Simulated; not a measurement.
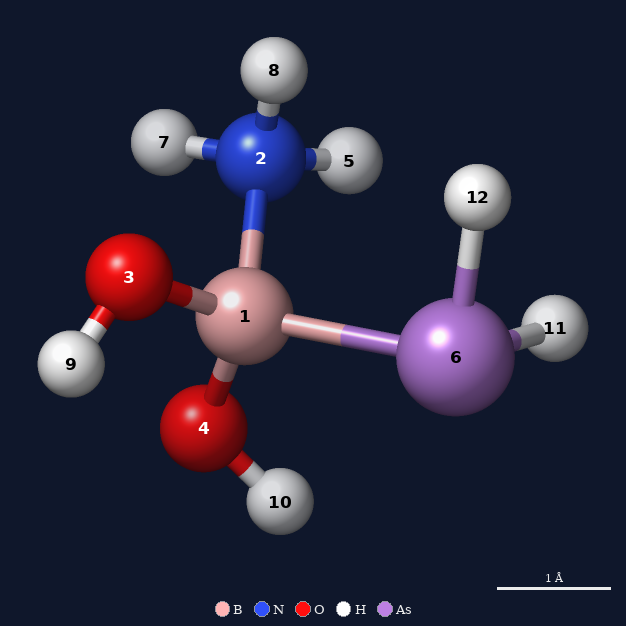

Numbered structure. Computed geometry: PBE0-D4/def2-TZVP optimisation.

> Describe the coordination of atom 1.

B1 has 4 neighbours (N2 at 1.66, O3 at 1.42, O4 at 1.43, As6 at 2.14 Å); the arrangement is tetrahedral.

> How are the neighbours of atom 4 arranged?

O4 has 2 neighbours (B1 at 1.43, H10 at 0.96 Å); the arrangement is bent.

> Describe the coordination of atom 2.

N2 has 4 neighbours (B1 at 1.66, H5 at 1.01, H7 at 1.02, H8 at 1.02 Å); the arrangement is tetrahedral.

> Describe the coordination of atom 3.

O3 has 2 neighbours (B1 at 1.42, H9 at 0.96 Å); the arrangement is bent.

The PBE0-D4/def2-TZVP run behind this (12 atoms in its input) took 62 s of wall time on 8 threads of Arm Neoverse V1. The host was shared with other jobs. The program was a development build.
